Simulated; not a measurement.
# Scatterers in a linear Sb chain, part 4 of 6

Which defect blocks the current most, and in which spin?

DFT PBE, plane waves, PAW; relaxation of a chain's period (the session's first sound run).

So far, conductance of the junction (G₀): step 5 (transmission, 14 atoms, spin collinear, defect OH placed at …) 5.8e-5. Also absolute moment (μB): step 5 1.76.

### 7. Relaxing the junction, 12 atoms, spin collinear, defect one Sb replaced by Mn

This step: DFT PBE, plane waves, PAW; relaxation of a junction in a chain, ends held.

System of this step: linear Sb chain, one Sb replaced by Mn. The cell holds 12 atoms: 11 Sb and 1 Mn. Cell: a = 7.500 Å, b = 7.500 Å, c = 32.831 Å, α = 90.0°, β = 90.0°, γ = 90.0°. Regions: held atoms, 7 atoms (7 Sb); free atoms, 5 atoms (4 Sb and 1 Mn). Vacuum lies along a and b. The structure's axis is c.

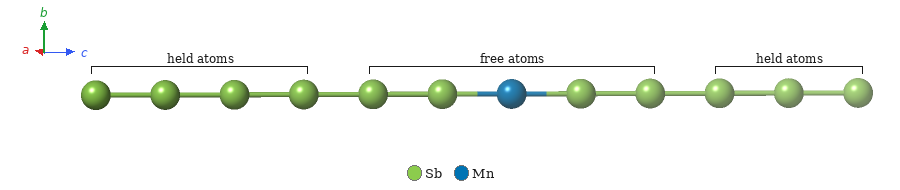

The cell of this step (antimony green, manganese blue).

5 atoms at the defect are free to relax, while 7 stay where the perfect chain has them, so that the ends still repeat as a lead.

Input file input.yaml:

```yaml
crystal:
  lattice:
    - [7.5, 0.0, 0.0]
    - [0.0, 7.5, 0.0]
    - [0.0, 0.0, 32.8310313635]
  atoms:
    - { symbol: Sb, position: [0.5, 0.5, 0.0] }
    - { symbol: Sb, position: [0.5, 0.5, 0.083333333] }
    - { symbol: Sb, position: [0.5, 0.5, 0.166666667] }
    - { symbol: Sb, position: [0.5, 0.5, 0.25] }
    - { symbol: Sb, position: [0.5, 0.5, 0.333333333] }
    - { symbol: Sb, position: [0.5, 0.5, 0.416666667] }
    - { symbol: Mn, position: [0.5, 0.5, 0.5], spin: 4.0 }
    - { symbol: Sb, position: [0.5, 0.5, 0.583333333] }
    - { symbol: Sb, position: [0.5, 0.5, 0.666666667] }
    - { symbol: Sb, position: [0.5, 0.5, 0.75] }
    - { symbol: Sb, position: [0.5, 0.5, 0.833333333] }
    - { symbol: Sb, position: [0.5, 0.5, 0.916666667] }
magnetization:
  spin_polarized: true
kpoints:
  mp_grid: { grid: [1, 1, 2] }
scf:
  occupations: { method: fermi_dirac, width: 0.05 }
hamiltonian:
  xc: pbe
relax:
  constraints: [{ sites: [0, 1, 2, 3, 9, 10, 11] }]
  f_tol: 0.03
  max_steps: 40
```

Started as:

```bash
dft run input.yaml --threads 4 --pin off --max-ram 8192MiB --backend cpu --events-out ev --progress --plain --runs-dir out
```

Numbers of over 12 decimals in the logs are rounded to 6 here.

Log:

```text
[...]
Crystal: 12 atoms, lattice volume = 1846.746 Å³
Basis set: ecut = 420 eV, 36157 PW (Γ), exchange–correlation on 108×108×450 points (8 copies of the dense FFT grid, shifted against one another)
Bands: 111, of which v1, the nominal top of the filled ones, is band 90 counted from 1 (89 counted from 0)
Symmetry: 16 space group operations
[...]
k-points: 2
[...]
Starting moments: Σ|m| = 4 μB on 1 of 12 sites
[...]
SCF iter   9: F=-75212.907042 eV  HF=-75212.907046 eV  |F-HF|=4.34e-6  |Δ(HF+E_count)|=   2.29e-5  Δρ=1.19e-5 (↑1.19e-5 ↓1.03e-5)  dr2=8.26e-6  dr2_m=1.06e-6  M=3.190 μB ∫|m|=7.656 μB  ethr=1.25e-8  ⟨swp⟩=3.2  Hψ=1746  notcnv=0
SCF 1 converged in 9 iterations: F = -75212.907042 eV  dr2 = 8.26e-6
[...]
relax step   1: F+E_penalty+E_count = -75212.90704163 eV  Δ(F+E_penalty+E_count) = +0.000e0 eV  max|allowed force component| = 6.270e-1 eV/Å  Δτ_max = 0.0000 Å  (9 SCF iters, dr2 threshold 2.25e-5 eV, accepted)
[...]
SCF iter  11: F=-75213.026783 eV  HF=-75213.026785 eV  |F-HF|=2.02e-6  |Δ(HF+E_count)|=   9.70e-7  Δρ=8.22e-6 (↑7.22e-6 ↓8.22e-6)  dr2=4.57e-6  dr2_m=7.83e-7  M=3.270 μB ∫|m|=7.221 μB  ethr=8.91e-9  ⟨swp⟩=3.0  Hψ=1300  notcnv=0
SCF 2 converged in 11 iterations: F = -75213.026783 eV  dr2 = 4.57e-6
relax step   2: F+E_penalty+E_count = -75213.02678251 eV  Δ(F+E_penalty+E_count) = -1.197e-1 eV  max|allowed force component| = 1.746e-1 eV/Å  Δτ_max = 0.1326 Å  (11 SCF iters, dr2 threshold 2.46e-5 eV, accepted)
SCF iter   1: F=—  HF=-75213.035630 eV  |F-HF|=—  |Δ(HF+E_count)|=         —  Δρ=2.86e-4 (↑2.86e-4 ↓2.74e-4)  dr2=1.80e-2  dr2_m=5.04e-4  M=3.292 μB ∫|m|=7.133 μB  β_m=0.65  ethr=4.15e-5  ⟨swp⟩=4.0  Hψ=1077  notcnv=0  defer=30
[...]
SCF iter  11: F=-75213.036294 eV  HF=-75213.036295 eV  |F-HF|=8.32e-7  |Δ(HF+E_count)|=   2.70e-7  Δρ=4.69e-6 (↑2.18e-6 ↓4.69e-6)  dr2=1.04e-6  dr2_m=5.33e-8  M=3.308 μB ∫|m|=7.053 μB  ethr=5.33e-10  ⟨swp⟩=2.5  Hψ=1314  notcnv=0
SCF 3 converged in 11 iterations: F = -75213.036294 eV  dr2 = 1.04e-6
relax step   3: F+E_penalty+E_count = -75213.03629434 eV  Δ(F+E_penalty+E_count) = -9.512e-3 eV  max|allowed force component| = 3.749e-2 eV/Å  Δτ_max = 0.0438 Å  (11 SCF iters, dr2 threshold 1.91e-6 eV, accepted)
SCF iter   1: F=—  HF=-75213.037333 eV  |F-HF|=—  |Δ(HF+E_count)|=         —  Δρ=1.12e-4 (↑1.12e-4 ↓1.02e-4)  dr2=1.68e-3  dr2_m=8.89e-5  M=3.317 μB ∫|m|=7.020 μB  β_m=0.65  ethr=1.24e-5  ⟨swp⟩=2.5  Hψ=741  notcnv=0  defer=30
[...]
SCF iter  11: F=-75213.036985 eV  HF=-75213.036985 eV  |F-HF|=3.33e-8  |Δ(HF+E_count)|=   1.65e-8  Δρ=6.43e-7 (↑4.19e-7 ↓6.43e-7)  dr2=4.24e-8  dr2_m=2.58e-9  M=3.322 μB ∫|m|=6.996 μB  ethr=1.54e-11  ⟨swp⟩=2.0  Hψ=1345  notcnv=0
SCF 4 converged in 11 iterations: F = -75213.036985 eV  dr2 = 4.24e-8
relax step   4: F+E_penalty+E_count = -75213.03698458 eV  Δ(F+E_penalty+E_count) = -6.902e-4 eV  max|allowed force component| = 1.599e-3 eV/Å  Δτ_max = 0.0147 Å  (11 SCF iters, accepted)
SCF converged after 11 iterations
Magnetization: 3.3222 μB (91.6611 up, 88.3389 down)
Absolute magnetization: 7.0196 μB (∫|ρ↑−ρ↓|, with the PAW one-centre terms)
[...]
Per-site moments (μB) at R_I (Å): [(-0.136048, 1.128567), (0.089199, 1.128567), (-0.093933, 1.128567), (0.013083, 1.128567), (-0.00938497, 1.100594), (-0.126784, 1.077689), (3.945599, 1.077689), (-0.126784, 1.077689), (-0.00938497, 1.100594), (0.013083, 1.128567), (-0.093933, 1.128567), (0.089199, 1.128567)]
Free energy (F): -75213.036985 eV
[...]
Internal energy: -75212.955667 eV  (E = F + TS)
E sigma→0 (E₀):  -75212.996326 eV
Entropy (-TS):   -0.081318 eV (-6.776 meV/atom)
Fermi energy:    -1.932939 eV
[...]
--- Forces (eV/Å), atoms counted from 1 ---
  atom   1  Sb    -0.00000000     0.00000000     0.00000000
  atom   2  Sb     0.00000000     0.00000000    -0.04388914
  atom   3  Sb    -0.00000000     0.00000000     0.45505199
  atom   4  Sb    -0.00000000     0.00000000    -0.07122995
  atom   5  Sb     0.00000000    -0.00000000     0.00159916
  atom   6  Sb    -0.00000000     0.00000000     0.00143523
  atom   7  Mn    -0.00000000    -0.00000000     0.00000000
  atom   8  Sb     0.00000000     0.00000000    -0.00143523
  atom   9  Sb     0.00000000    -0.00000000    -0.00159916
  atom  10  Sb    -0.00000000     0.00000000     0.07122995
  atom  11  Sb    -0.00000000     0.00000000    -0.45505199
  atom  12  Sb     0.00000000     0.00000000     0.04388914
  max |Σ_I F_I| component: 6.25e-17 eV/Å
--- Relaxed structure (4 steps of the walk, 4 accepted, 0 SCFs on fresh bases) ---
  F+E_penalty+E_count = -75213.03698458 eV   max|allowed force component| = 1.599e-3 eV/Å
  atoms:
    - { symbol: Sb, position: [0.5, 0.5, 0.0] }
    - { symbol: Sb, position: [0.5, 0.5, 0.083333333] }
    - { symbol: Sb, position: [0.5, 0.5, 0.166666667] }
    - { symbol: Sb, position: [0.5, 0.5, 0.25] }
    - { symbol: Sb, position: [0.5, 0.5, 0.339156] }
    - { symbol: Sb, position: [0.5, 0.5, 0.420423] }
    - { symbol: Mn, position: [0.5, 0.5, 0.5] }
    - { symbol: Sb, position: [0.5, 0.5, 0.579577] }
    - { symbol: Sb, position: [0.5, 0.5, 0.660844] }
    - { symbol: Sb, position: [0.5, 0.5, 0.75] }
    - { symbol: Sb, position: [0.5, 0.5, 0.833333] }
    - { symbol: Sb, position: [0.5, 0.5, 0.916666667] }
```

Run time: 76 s. Hardware: 4 threads of Arm Neoverse V1, shared host; peak memory 3.6 GiB; 4.5 min of CPU time.

Step by step:

```tsv
step	energy less that of the first step (eV)	largest force component (eV/Å)
1	0.0000	0.6270
2	-0.1197	0.1746
3	-0.1293	0.0375
4	-0.1299	0.0016
```

The run keeps the 16 symmetry operations that it works with, so distortions that break them were not tested.

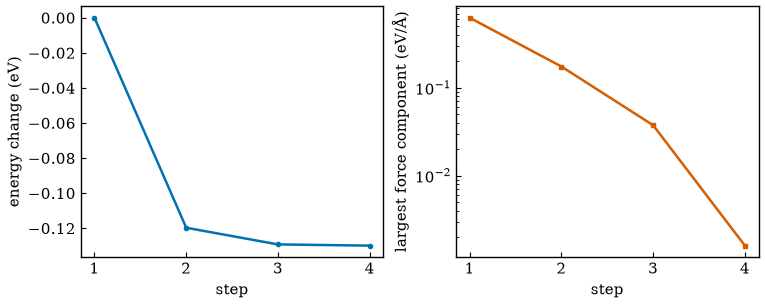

Energy and largest force along the relaxation.

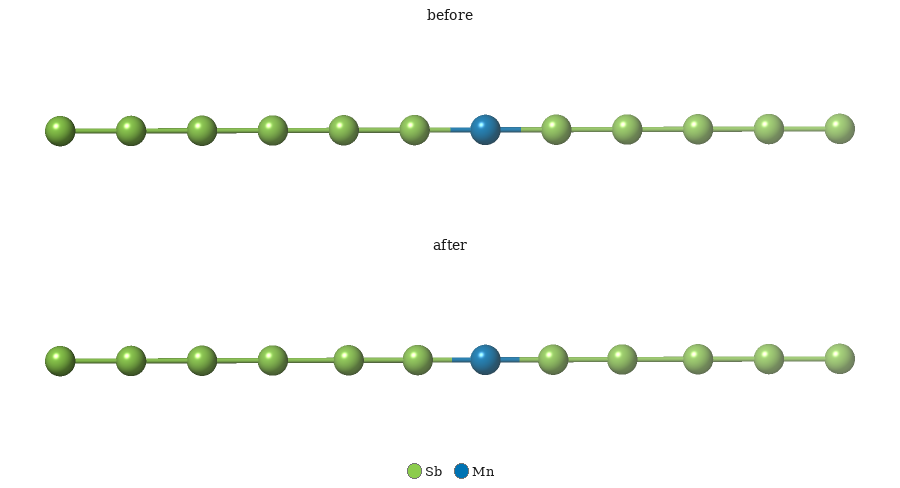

The structure before and after the relaxation, drawn at the same scale.

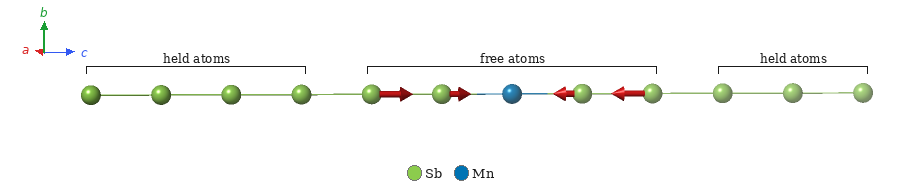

Displacements in the relaxation, exaggerated; the longest in the cell stands for 0.19 Å.

The atoms that moved most (Å):

```tsv
atom	dx	dy	dz	length
Sb5	0.000	0.000	0.191	0.191
Sb9	0.000	0.000	-0.191	0.191
Sb8	0.000	0.000	-0.123	0.123
Sb6	0.000	0.000	0.123	0.123
```

Numbers from this step:

```yaml
energy_at_zero_smearing: -75212.9963 eV
total_moment: 3.322 μB
absolute_moment: 7.020 μB
```

Site moment by atom:

```tsv
atom	site moment (μB)
Sb1	-0.14
Sb2	0.09
Sb3	-0.09
Sb4	0.01
Sb5	-0.01
Sb6	-0.13
Mn7	3.95
Sb8	-0.13
Sb9	-0.01
Sb10	0.01
Sb11	-0.09
Sb12	0.09
```

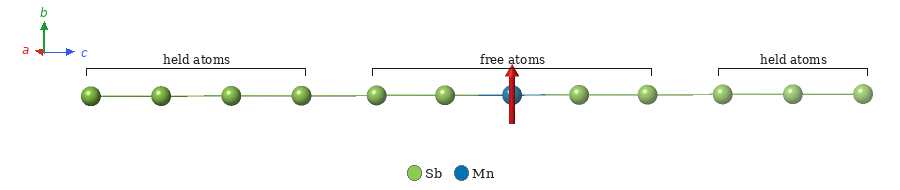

Site moment as arrows, the longest 3.95 μB. Up and down stand for the sign. Arrows give size and sign along the axis of quantisation, drawn up and down the page.

The largest force component on a free atom ends at 0.002 eV/Å, under the limit of 0.03. Mn ends nearest to Sb at 2.61 Å and Sb at 2.61 Å; its sphere holds +3.95 μB.

### 8. Transmission between the leads, 12 atoms, spin collinear, defect one Sb replaced by Mn

This step: DFT PBE, plane waves, PAW; transmission of a junction in a chain.

The transmission is computed for this geometry in the same way.

Input file input.yaml:

```yaml
crystal:
  lattice:
    - [7.5, 0.0, 0.0]
    - [0.0, 7.5, 0.0]
    - [0.0, 0.0, 32.8310313635]
  atoms:
    - { symbol: Sb, position: [0.5, 0.5, 0.0] }
    - { symbol: Sb, position: [0.5, 0.5, 0.083333333] }
    - { symbol: Sb, position: [0.5, 0.5, 0.166666667] }
    - { symbol: Sb, position: [0.5, 0.5, 0.25] }
    - { symbol: Sb, position: [0.5, 0.5, 0.3391556917] }
    - { symbol: Sb, position: [0.5, 0.5, 0.4204234969], spin: -0.13 }
    - { symbol: Mn, position: [0.5, 0.5, 0.5], spin: 3.95 }
    - { symbol: Sb, position: [0.5, 0.5, 0.5795765031], spin: -0.13 }
    - { symbol: Sb, position: [0.5, 0.5, 0.6608443083] }
    - { symbol: Sb, position: [0.5, 0.5, 0.75] }
    - { symbol: Sb, position: [0.5, 0.5, 0.833333333] }
    - { symbol: Sb, position: [0.5, 0.5, 0.916666667] }
magnetization:
  spin_polarized: true
kpoints:
  mp_grid: { grid: [1, 1, 4] }
scf:
  occupations: { method: fermi_dirac, width: 0.05 }
hamiltonian:
  xc: pbe
output:
  transmission:
    e_range: [-2, 2]
    de: 0.035
    kmesh: [1, 1]
    reduced_basis: true
    leads: [[11, 0]]
  dos: { projected: true, e_range: [-4, 3] }
  write_potential: true
  write_density: true
  volumetric_format: npy
```

Log:

```text
[...]
Crystal: 12 atoms, lattice volume = 1846.746 Å³
Basis set: ecut = 420 eV, 36157 PW (Γ)
Bands: 111, of which v1, the nominal top of the filled ones, is band 90 counted from 1 (89 counted from 0)
Symmetry: 16 space group operations
[...]
k-points: 3 of 4
[...]
Starting moments: Σ|m| = 4.21 μB on 3 of 12 sites
[...]
SCF iter  14: F=-75213.018730 eV  HF=-75213.018730 eV  |F-HF|=6.97e-9  |Δ(HF+E_count)|=   7.29e-9  Δρ=4.52e-7 (↑1.92e-7 ↓4.52e-7)  dr2=8.73e-9  dr2_m=7.20e-10  M=3.550 μB ∫|m|=6.785 μB  ethr=1.95e-11  ⟨swp⟩=10.8  Hψ=2505  notcnv=0
SCF 1 converged in 14 iterations: F = -75213.018730 eV  dr2 = 8.73e-9
[...]
transmission: 84 of 504 steps passed
transmission: 126 of 504 steps passed
[...]
transmission: 504 of 504 steps passed
[...]
SCF converged after 14 iterations
Magnetization: 3.5498 μB (91.7749 up, 88.2251 down)
Absolute magnetization: 6.8075 μB (∫|ρ↑−ρ↓|, with the PAW one-centre terms)
[...]
Per-site moments (μB) at R_I (Å): [(-0.115919, 1.128567), (0.085252, 1.128567), (-0.080993, 1.128567), (0.022488, 1.128567), (-0.0036819, 1.100594), (-0.116310, 1.077689), (3.951290, 1.077689), (-0.116310, 1.077689), (-0.0036819, 1.100594), (0.022488, 1.128567), (-0.080993, 1.128567), (0.085252, 1.128567)]
Free energy (F): -75213.018730 eV
[...]
Internal energy: -75212.943469 eV  (E = F + TS)
E sigma→0 (E₀):  -75212.981100 eV
Entropy (-TS):   -0.075261 eV (-6.272 meV/atom)
Fermi energy:    -1.970143 eV
[...]
--- Band table (eV; the first three rows and the last of 6) ---
  k-point 0 ↑: bands = [... 86 lower, -2.9653, -2.7327, -2.7327, -2.2264, -2.2264, -1.8260, -1.8260, -1.8114, ... 17 higher]
  k-point 1 ↑: bands = [... 86 lower, -3.0174, -2.6800, -2.6800, -2.2826, -2.2826, -2.1334, -1.7470, -1.7470, ... 17 higher]
  k-point 2 ↑: bands = [... 86 lower, -3.0823, -2.6274, -2.6274, -2.4160, -2.3395, -2.3395, -1.6319, -1.6319, ... 17 higher]
  k-point 2 ↓: bands = [... 86 lower, -2.2417, -2.1561, -2.1561, -1.5005, -1.5005, -1.3673, -1.3673, -1.1532, ... 17 higher]
--- Transmission ---
  basis      : 497 plane waves across, 42 finite elements along
  points     : 1, standing for a mesh of 1 x 1
[...]
filled         : 2.3 meV over the level at which it is neutral
    channels       : 3.000000e0 up, 3.000000e0 down
[...]
junction   : crystal 0 to crystal 0, 0.67 to 30.77 Å
    transmission   : 7.686137e-1 up, 1.420956e0 down
[...]
conductance    : 1.5108e14 S/m² at 300 K (1.5108e14 on every other energy)
[...]
resistance     : 3.8935e-3 Ω µm² beyond half of each lead's own
```

Elapsed: 1.9 min, on 4 threads; peak memory 4.2 GiB.

Numbers from this step:

```
energy at zero smearing                                       : -75212.9811 eV
total moment                                                  : 3.550 μB
absolute moment                                               : 6.808 μB
transmission at the energy nearest the Fermi level, spin up   : 0.7686
transmission at the energy nearest the Fermi level, spin down : 1.421
step of the lead's Hamiltonian                                : 196.6 meV
conductance of the junction                                   : 1.097 G₀
```

Transmission against energy, zero at the Fermi level:

```tsv
energy (eV)	spin up	spin down
-2.0000	0.382	0.371
-1.7550	0.422	0.321
-1.5100	0.448	0.626
-1.2650	1.95	0.698
-0.9850	0.930	0.304
-0.7400	0.810	0.273
-0.4950	0.756	0.427
-0.2500	0.682	1.35
-0.0050	0.769	1.42
0.2400	1.22	1.30
0.4850	2.27	1.72
0.7650	2.57	1.85
1.0100	2.29	1.38
1.2550	1.94	1.35
1.5000	1.52	2.41
1.5350	1.44	2.52
1.7450	1.12	1.84
1.8500	1.05	2.58
```

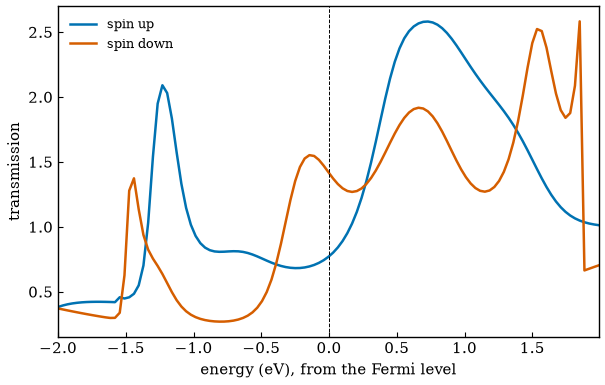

Transmission against energy.

Open channels of the lead against energy, zero at the Fermi level:

```tsv
energy (eV)	spin up	spin down
-2.0000	1	1
-1.7550	1	1
-1.5100	3	3
-1.2650	3	3
-0.9850	3	3
-0.7400	3	3
-0.4950	3	3
-0.2500	3	3
-0.0050	3	3
0.2400	3	3
0.4850	3	3
0.7650	3	3
1.0100	3	3
1.2550	3	3
1.5000	3	3
1.7450	3	3
```

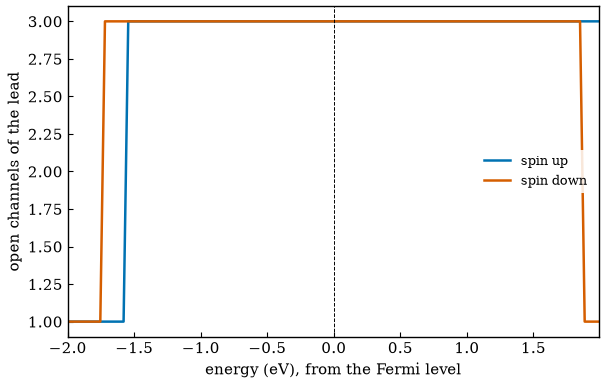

Open channels of the lead, plotted against energy.

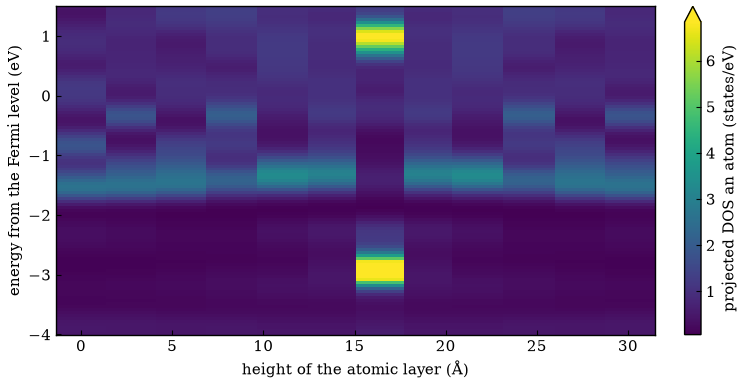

Projected DOS an atom over height of the atomic layer and energy from the Fermi level. Layers: Sb Sb Sb Sb Sb Sb Mn Sb Sb Sb Sb Sb (hydrogen named only where alone); broadened by a Gaussian of 0.15 eV, since few k-points sample the long cell.

Site moment by atom:

```tsv
atom	site moment (μB)
Sb1	-0.12
Sb2	0.09
Sb3	-0.08
Sb4	0.02
Sb5	0.00
Sb6	-0.12
Mn7	3.95
Sb8	-0.12
Sb9	0.00
Sb10	0.02
Sb11	-0.08
Sb12	0.09
```

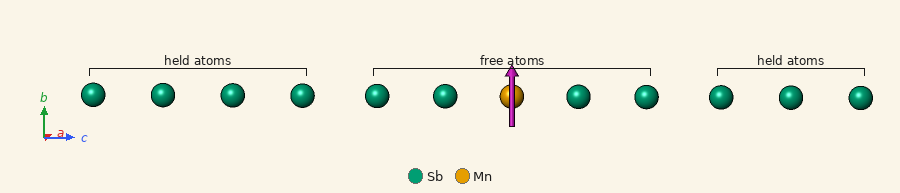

Site moment as arrows, the longest 3.95 μB. Up and down stand for the sign. Arrows give size and sign along the axis of quantisation, drawn up and down the page.

The conductance is 1.10 G₀, with 3 spin-up and 3 spin-down channels open in the lead. The lead's Hamiltonian steps by 196.6 meV, which the program calls too much for a lead. The largest term of the program's error estimate is 31 %.

[end of part 4 of 6]

[Logs are printed without paths, hosts, clocks, repeated set-up lines and the standing remarks that a program may print on its own settings, such as how far it seeks lower states.]

[Hosts, paths, dates, database ids (printed as entryN), source tags and the programs' standing remarks are cut or masked in the printed files.]
